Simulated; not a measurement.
## Si$_{4}$H$_{10}$ (charge +1): geometry relaxation (part 1 of 2)

System: Si$_{4}$H$_{10}$, charge +1, multiplicity 2.
Method: PBE0/def2-SVP, UKS.

The geometry comes from this level: PBE0-D4/def2-TZVP. Figures and captions count atoms from 1; the log counts them from 0 in places.

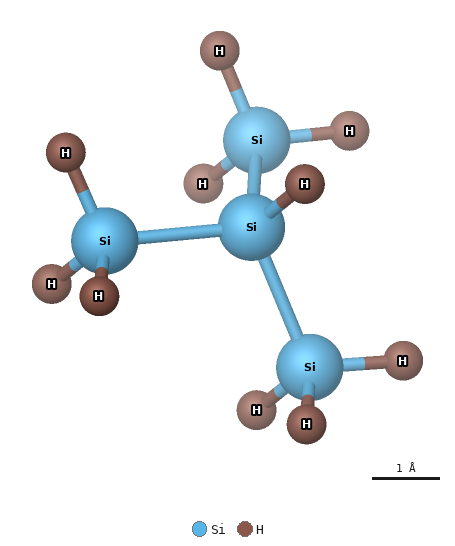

*The starting structure (ball-and-stick view, seen at a tilt).*

Bond lengths as drawn: H–Si 1.49 Å and Si–Si 2.34 Å.

The input:
```yaml
crystal:
  periodic: [false, false, false]
  atoms:
    - symbol: Si
      position_ang: [-1.586600, 0.449770, -1.468220]
    - symbol: Si
      position_ang: [-0.437700, -0.033320, 0.509060]
    - symbol: Si
      position_ang: [1.124000, 1.651140, 0.941090]
    - symbol: Si
      position_ang: [0.660040, -2.085920, 0.297480]
    - symbol: H
      position_ang: [-2.588800, -0.607930, -1.768740]
    - symbol: H
      position_ang: [-2.287510, 1.758070, -1.365710]
    - symbol: H
      position_ang: [-0.615640, 0.517850, -2.593590]
    - symbol: H
      position_ang: [-1.409520, -0.107160, 1.639330]
    - symbol: H
      position_ang: [2.091010, 1.722300, -0.187470]
    - symbol: H
      position_ang: [1.875310, 1.366450, 2.193260]
    - symbol: H
      position_ang: [0.452630, 2.971990, 1.075490]
    - symbol: H
      position_ang: [1.404530, -2.417500, 1.542160]
    - symbol: H
      position_ang: [1.628750, -2.008150, -0.829180]
    - symbol: H
      position_ang: [-0.310500, -3.177580, 0.015050]
basis:
  gaussian:
    orbitals: def2-SVP
total_charge: 1
magnetization:
  spin_polarized: true
  initial_magnetization: 1
hamiltonian:
  xc: {name: PBE0}
relax: {}
```

Machine: 8 threads of Arm Neoverse V2, 24 GiB of memory available, shared host.

Run as:
```bash
dft run job.yaml --threads 8 --pin off --max-ram 17400MiB --events-out events.jsonl --progress --plain --runs-dir runs
```

Output:
```
The last accepted step is kept in runs//last_step.txt (removed where the run ends without a failure and the disk answers)
Functional definition: PBE0
  name "PBE0"
  parameter a = 0.25
  parameter kappa = 0.804
  parameter beta = 0.06672455060314922
  exchange = (1 - a)*pbe_x(kappa = kappa, mu = beta*pi^2/3) + a*exact_x
  correlation = pbe_c(beta = beta)
1253 factors; integrals over basis functions are off by at most 3.0e-4 eV
mean field evaluation 1: about -31639.2222 eV, gradient 8.5e0 eV
mean field evaluation 2: about -31639.6799 eV, gradient 4.6e0 eV
mean field evaluation 4: about -31639.8548 eV, gradient 4.2e-1 eV
mean field evaluation 8: about -31639.8533 eV, gradient 5.4e-2 eV
mean field evaluation 16: about -31639.8542 eV, gradient 2.1e-2 eV
mean field evaluation 32: about -31639.8509 eV, gradient 1.7e-1 eV
mean field evaluation 64: about -31639.8461 eV, gradient 4.1e-1 eV
mean field -31639.85479220 eV, -1162.7432173495 hartree, gradient 5.2e-6 eV, S^2 0.756125; 5 other end points of the search recorded, 0 dependent functions left out
the calculation of the forces begins
reference -31639.85482561 eV, -1162.7432185773 hartree; 33, 32 occupied and 89, 90 virtual orbitals, 1253 factors
relax step   1: F+E_penalty+E_count = -31639.85479220 eV  Δ(F+E_penalty+E_count) = +0.000e0 eV  max|allowed force component| = 2.442e0 eV/Å  Δτ_max = 0.0000 Å  (264 SCF iters, accepted)
these checks for a lower state are left out or cut short: starts, cluster_reference, orbital_swaps, neighbouring_geometries, increment
1253 factors; integrals over basis functions are off by at most 3.4e-4 eV
mean field -31640.47769348 eV, -1162.7661085492 hartree, gradient 1.4e-5 eV, S^2 0.755515; 1 other end points of the search recorded, 0 dependent functions left out
[... from here on the field's lines of each further geometry are left out, up to the last ...]
relax step   2: F+E_penalty+E_count = -31640.47769348 eV  Δ(F+E_penalty+E_count) = -6.229e-1 eV  max|allowed force component| = 5.593e-1 eV/Å  Δτ_max = 0.1949 Å  (40 SCF iters, accepted)
relax step   3: F+E_penalty+E_count = -31640.51784409 eV  Δ(F+E_penalty+E_count) = -4.015e-2 eV  max|allowed force component| = 2.077e-1 eV/Å  Δτ_max = 0.0461 Å  (29 SCF iters, accepted)
relax step   4: F+E_penalty+E_count = -31640.53514517 eV  Δ(F+E_penalty+E_count) = -1.730e-2 eV  max|allowed force component| = 6.879e-2 eV/Å  Δτ_max = 0.0582 Å  (28 SCF iters, accepted)
relax step   5: F+E_penalty+E_count = -31640.54982603 eV  Δ(F+E_penalty+E_count) = -1.468e-2 eV  max|allowed force component| = 1.225e-1 eV/Å  Δτ_max = 0.0819 Å  (31 SCF iters, accepted)
relax step   6: F+E_penalty+E_count = -31640.56342924 eV  Δ(F+E_penalty+E_count) = -1.360e-2 eV  max|allowed force component| = 1.430e-1 eV/Å  Δτ_max = 0.1917 Å  (30 SCF iters, accepted)
relax step   7: F+E_penalty+E_count = -31640.56662213 eV  Δ(F+E_penalty+E_count) = -3.193e-3 eV  max|allowed force component| = 8.618e-2 eV/Å  Δτ_max = 0.0779 Å  (30 SCF iters, accepted)
relax step   8: F+E_penalty+E_count = -31640.56888154 eV  Δ(F+E_penalty+E_count) = -2.259e-3 eV  max|allowed force component| = 5.798e-2 eV/Å  Δτ_max = 0.0566 Å  (29 SCF iters, accepted)
relax step   9: F+E_penalty+E_count = -31640.56969086 eV  Δ(F+E_penalty+E_count) = -8.093e-4 eV  max|allowed force component| = 5.432e-2 eV/Å  Δτ_max = 0.0395 Å  (30 SCF iters, accepted)
relax step  10: F+E_penalty+E_count = -31640.57081540 eV  Δ(F+E_penalty+E_count) = -1.125e-3 eV  max|allowed force component| = 5.646e-2 eV/Å  Δτ_max = 0.0204 Å  (29 SCF iters, accepted)
relax step  11: F+E_penalty+E_count = -31640.57482829 eV  Δ(F+E_penalty+E_count) = -4.013e-3 eV  max|allowed force component| = 1.325e-1 eV/Å  Δτ_max = 0.0612 Å  (32 SCF iters, accepted)
relax step  12: F+E_penalty+E_count = -31640.58263477 eV  Δ(F+E_penalty+E_count) = -7.806e-3 eV  max|allowed force component| = 1.894e-1 eV/Å  Δτ_max = 0.0525 Å  (32 SCF iters, accepted)
relax step  13: F+E_penalty+E_count = -31640.59270531 eV  Δ(F+E_penalty+E_count) = -1.007e-2 eV  max|allowed force component| = 1.698e-1 eV/Å  Δτ_max = 0.0449 Å  (31 SCF iters, accepted)
relax step  14: F+E_penalty+E_count = -31640.59882848 eV  Δ(F+E_penalty+E_count) = -6.123e-3 eV  max|allowed force component| = 2.463e-1 eV/Å  Δτ_max = 0.1950 Å  (31 SCF iters, accepted)
relax step  15: F+E_penalty+E_count = -31640.61599322 eV  Δ(F+E_penalty+E_count) = -1.716e-2 eV  max|allowed force component| = 3.119e-1 eV/Å  Δτ_max = 0.1746 Å  (31 SCF iters, accepted)
relax step  16: F+E_penalty+E_count = -31640.62625806 eV  Δ(F+E_penalty+E_count) = -1.026e-2 eV  max|allowed force component| = 7.026e-2 eV/Å  Δτ_max = 0.0685 Å  (27 SCF iters, accepted)
relax step  17: F+E_penalty+E_count = -31640.62974491 eV  Δ(F+E_penalty+E_count) = -3.487e-3 eV  max|allowed force component| = 6.253e-2 eV/Å  Δτ_max = 0.0646 Å  (28 SCF iters, accepted)
relax step  18: F+E_penalty+E_count = -31640.63163113 eV  Δ(F+E_penalty+E_count) = -1.886e-3 eV  max|allowed force component| = 4.818e-2 eV/Å  Δτ_max = 0.1122 Å  (30 SCF iters, accepted)
relax step  19: F+E_penalty+E_count = -31640.63256791 eV  Δ(F+E_penalty+E_count) = -9.368e-4 eV  max|allowed force component| = 4.397e-2 eV/Å  Δτ_max = 0.0171 Å  (27 SCF iters, accepted)
relax step  20: F+E_penalty+E_count = -31640.63268312 eV  Δ(F+E_penalty+E_count) = -1.152e-4 eV  max|allowed force component| = 1.093e-1 eV/Å  Δτ_max = 0.0240 Å  (28 SCF iters, accepted)
relax step  21: F+E_penalty+E_count = -31640.63022628 eV  Δ(F+E_penalty+E_count) = +2.457e-3 eV  max|allowed force component| = 7.832e-2 eV/Å  Δτ_max = 0.0643 Å  (29 SCF iters, rejected (line search))
relax step  22: F+E_penalty+E_count = -31640.63407100 eV  Δ(F+E_penalty+E_count) = -1.388e-3 eV  max|allowed force component| = 2.274e-2 eV/Å  Δτ_max = 0.0320 Å  (27 SCF iters, accepted)
relax step  23: F+E_penalty+E_count = -31640.63604396 eV  Δ(F+E_penalty+E_count) = -1.973e-3 eV  max|allowed force component| = 4.883e-2 eV/Å  Δτ_max = 0.0976 Å  (26 SCF iters, accepted)
relax step  24: F+E_penalty+E_count = -31640.63553616 eV  Δ(F+E_penalty+E_count) = +5.078e-4 eV  max|allowed force component| = 1.873e-1 eV/Å  Δτ_max = 0.1245 Å  (26 SCF iters, rejected (line search))
relax step  25: F+E_penalty+E_count = -31640.63336350 eV  Δ(F+E_penalty+E_count) = +2.680e-3 eV  max|allowed force component| = 1.096e-1 eV/Å  Δτ_max = 0.0622 Å  (27 SCF iters, rejected (line search))
relax step  26: F+E_penalty+E_count = -31640.63774911 eV  Δ(F+E_penalty+E_count) = -1.705e-3 eV  max|allowed force component| = 1.504e-2 eV/Å  Δτ_max = 0.0298 Å  (27 SCF iters, accepted)
relax step  27: F+E_penalty+E_count = -31640.63957986 eV  Δ(F+E_penalty+E_count) = -1.831e-3 eV  max|allowed force component| = 3.601e-2 eV/Å  Δτ_max = 0.0739 Å  (26 SCF iters, accepted)
relax step  28: F+E_penalty+E_count = -31640.63974934 eV  Δ(F+E_penalty+E_count) = -1.695e-4 eV  max|allowed force component| = 1.009e-1 eV/Å  Δτ_max = 0.1079 Å  (26 SCF iters, accepted)
relax step  29: F+E_penalty+E_count = -31640.64128547 eV  Δ(F+E_penalty+E_count) = -1.536e-3 eV  max|allowed force component| = 4.525e-2 eV/Å  Δτ_max = 0.0299 Å  (25 SCF iters, accepted)
relax step  30: F+E_penalty+E_count = -31640.64173796 eV  Δ(F+E_penalty+E_count) = -4.525e-4 eV  max|allowed force component| = 1.746e-2 eV/Å  Δτ_max = 0.0106 Å  (25 SCF iters, accepted)
relax step  31: F+E_penalty+E_count = -31640.64199555 eV  Δ(F+E_penalty+E_count) = -2.576e-4 eV  max|allowed force component| = 1.061e-2 eV/Å  Δτ_max = 0.0243 Å  (26 SCF iters, accepted)
relax step  32: F+E_penalty+E_count = -31640.64204274 eV  Δ(F+E_penalty+E_count) = -4.719e-5 eV  max|allowed force component| = 1.736e-2 eV/Å  Δτ_max = 0.0274 Å  (27 SCF iters, accepted)
the calculation of the forces begins
reference -31640.64215805 eV, -1162.7721525107 hartree; 33, 32 occupied and 89, 90 virtual orbitals, 1253 factors
relax step  33: F+E_penalty+E_count = -31640.64212525 eV  Δ(F+E_penalty+E_count) = -8.251e-5 eV  max|allowed force component| = 6.119e-3 eV/Å  Δτ_max = 0.0061 Å  (25 SCF iters, accepted)
1253 factors; integrals over basis functions are off by at most 3.7e-4 eV
mean field evaluation 256: about -31640.6421 eV, gradient 1.7e-5 eV
```

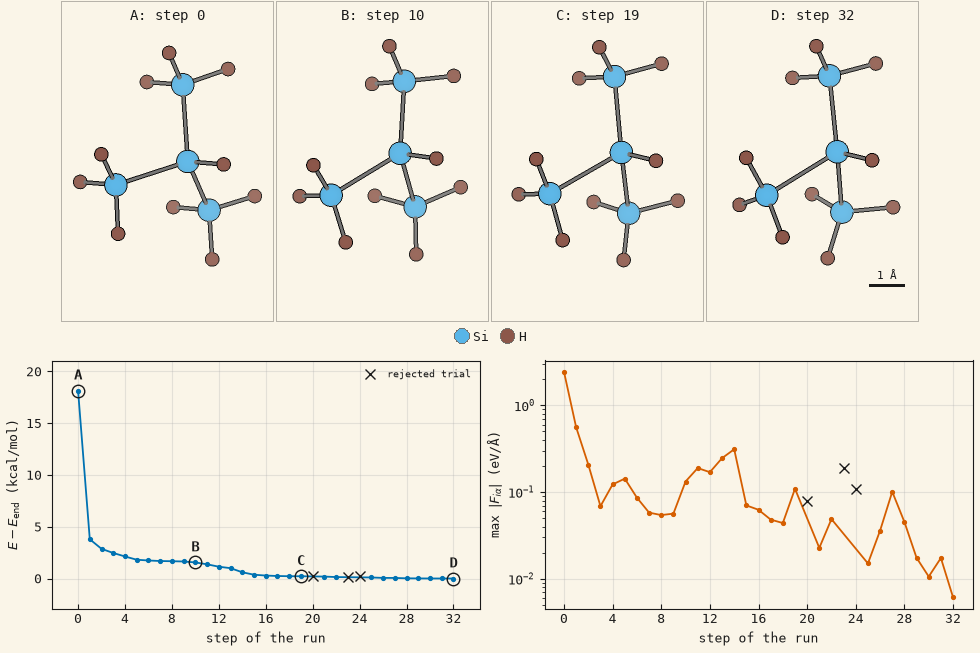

*Frames of the relaxation (ball-and-stick view, seen at a tilt) above the curves, on which the letters mark them (the first geometry is step 0 here and step 1 in the log).*

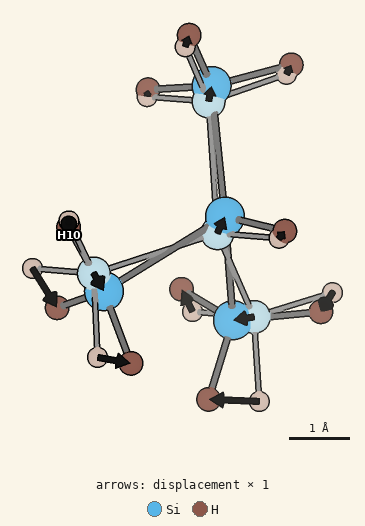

*Start (faint) and end (solid) with the displacements as black arrows, at true length (ball-and-stick view, seen at a tilt). The two geometries are laid on each other by the best rigid fit.*

H6 moves most after the best rigid fit: 0.87 Å. By element the largest moves are H 0.87 Å, Si 0.39 Å. Among the contacts that change: Si1–Si2 2.337 → 2.460 Å, Si2–Si4 2.337 → 2.359 Å, Si3–H10 1.488 → 1.496 Å, Si1–H5 1.488 → 1.495 Å. Among the angles that change: Si1–Si2–Si3 109.6° → 81.9°, Si2–Si1–H5 110.8° → 95.3°, Si2–Si3–H10 110.8° → 95.8°. Over 32 geometry steps the energy falls by 18.2 kcal/mol. The largest force component goes from 2.4 to 0.0061 eV/Å. The line search rejected the trial steps at points 20, 23, 24 (counted from 0) and went back. (Atoms are counted from 1 in the order of the input.)

```
mean field -31640.64212525 eV, -1162.7721513052 hartree, gradient 1.7e-5 eV, S^2 0.755057; 1 other end points of the search recorded, 0 dependent functions left out
the calculation of the forces begins
reference -31640.64215805 eV, -1162.7721525107 hartree; 33, 32 occupied and 89, 90 virtual orbitals, 1253 factors
Total energy: -31640.64215805 eV, -1162.7721525107 hartree
Atom 0 at    -1.284993     0.688296    -1.426841 Å, force     0.005482    -0.000794     0.006119 eV/Å
Atom 1 at    -0.436311    -0.309478     0.655802 Å, force     0.000162    -0.000312    -0.004331 eV/Å
Atom 2 at     0.854511     1.777900     0.722187 Å, force     0.001968     0.000133    -0.001448 eV/Å
Atom 3 at     0.708348    -2.346120     0.330085 Å, force     0.000344     0.002836     0.002077 eV/Å
Atom 4 at    -2.552406    -0.103984    -1.452577 Å, force    -0.003957    -0.002537    -0.000810 eV/Å
Atom 5 at    -1.487953     2.151078    -1.275928 Å, force    -0.000695     0.000419     0.000212 eV/Å
Atom 6 at    -0.276250     0.307041    -2.446769 Å, force     0.000377     0.000322    -0.002209 eV/Å
Atom 7 at    -1.455497    -0.229300     1.741742 Å, force     0.000781     0.000352    -0.000571 eV/Å
Atom 8 at     1.453821     2.020179    -0.614867 Å, force    -0.001521    -0.000946     0.001397 eV/Å
Atom 9 at     1.840485     1.312940     1.747342 Å, force     0.000059     0.000074    -0.000460 eV/Å
Atom 10 at    -0.078571     2.833765     1.185548 Å, force    -0.000499     0.001066     0.001006 eV/Å
Atom 11 at     1.401607    -2.624111     1.618462 Å, force    -0.001183     0.000102     0.000124 eV/Å
Atom 12 at     1.652580    -2.123079    -0.797538 Å, force     0.000227     0.000536     0.000058 eV/Å
Atom 13 at    -0.339371    -3.355118     0.013361 Å, force    -0.001544    -0.001251    -0.001165 eV/Å
Dipole moment:    -0.074015     0.236325    -0.050999 e Å
```

Trajectory as extended XYZ (Å, eV, eV/Å), 16 of the 33 frames kept, from step=1 to step=33:
```
14
Properties=species:S:1:pos:R:3:forces:R:3 step=1 energy=-31639.85479
Si   -1.5866    0.4498   -1.4682   -0.7217   0.5095  -2.4419
Si   -0.4377   -0.0333    0.5091    0.4432  -0.3986   2.0039
Si    1.1240    1.6511    0.9411    0.3526   1.4773  -0.4744
Si    0.6600   -2.0859    0.2975    0.0111  -1.2786  -0.9490
H    -2.5888   -0.6079   -1.7687    0.0914  -0.3724   0.4926
H    -2.2875    1.7581   -1.3657    0.1584   0.1569   0.5820
H    -0.6156    0.5179   -2.5936    0.3047  -0.0768   0.2242
H    -1.4095   -0.1072    1.6393   -0.0211  -0.0028   0.0304
H     2.0910    1.7223   -0.1875   -0.0782  -0.1918  -0.1553
H     1.8753    1.3664    2.1933   -0.2030  -0.4976   0.2828
H     0.4526    2.9720    1.0755   -0.1152  -0.0219   0.0175
H     1.4045   -2.4175    1.5422   -0.0909   0.4097   0.4393
H     1.6287   -2.0082   -0.8292   -0.0241   0.2455  -0.0803
H    -0.3105   -3.1776    0.0150   -0.1073   0.0416   0.0283
14
Properties=species:S:1:pos:R:3:forces:R:3 step=3 energy=-31640.51784
Si   -1.5097    0.4526   -1.5403   -0.2077   0.0460  -0.1150
Si   -0.3847   -0.0627    0.6417    0.1254  -0.0383   0.1297
Si    1.0977    1.7842    0.8733    0.0459  -0.0957   0.0626
Si    0.6056   -2.1789    0.1907    0.0647   0.0564   0.0886
H    -2.4506   -0.7067   -1.6107    0.1017   0.0980   0.0012
H    -2.1367    1.7635   -1.1905    0.0741  -0.1143  -0.0352
H    -0.4437    0.4928   -2.5727    0.0086  -0.0115   0.0615
H    -1.3909   -0.1272    1.7422   -0.0156   0.0057  -0.0222
H     2.0430    1.7561   -0.2766   -0.0414   0.0180   0.0215
H     1.7362    1.2993    2.1472   -0.0135   0.0868  -0.0876
H     0.3760    3.0706    1.0397   -0.0350  -0.0088  -0.0077
H     1.2871   -2.3078    1.5265   -0.0301  -0.0473  -0.1108
H     1.5777   -1.9982   -0.9225   -0.0455  -0.0139   0.0162
H    -0.4070   -3.2376   -0.0481   -0.0317   0.0189  -0.0029
14
Properties=species:S:1:pos:R:3:forces:R:3 step=5 energy=-31640.54983
Si   -1.4672    0.4452   -1.5261    0.1225  -0.0205   0.0341
Si   -0.3436   -0.0787    0.7040   -0.0014   0.0001  -0.0036
Si    1.0770    1.8125    0.8729   -0.0235   0.0317   0.0148
Si    0.5789   -2.1998    0.1820   -0.0307  -0.0280   0.0058
H    -2.3857   -0.7145   -1.6005   -0.0676  -0.0530  -0.0294
H    -2.0730    1.7522   -1.1814   -0.0515   0.0743  -0.0081
H    -0.3468    0.4680   -2.4959    0.0073   0.0005  -0.0074
H    -1.3957   -0.1300    1.7615    0.0008   0.0005  -0.0038
H     1.9828    1.8170   -0.3047    0.0002  -0.0034  -0.0265
H     1.7836    1.4300    2.1338    0.0414   0.0282   0.0313
H     0.2785    3.0580    1.0150   -0.0188  -0.0207  -0.0047
H     1.3028   -2.4344    1.4690    0.0322  -0.0465   0.0182
H     1.5061   -2.0307   -0.9665    0.0021   0.0118  -0.0239
H    -0.4977   -3.1948   -0.0631   -0.0131   0.0249   0.0032
```

Time and hardware: the run behind this (14 atoms in its input) took 68 s of wall time on 8 threads of Arm Neoverse V2. The machine was shared, and the program was a development build.
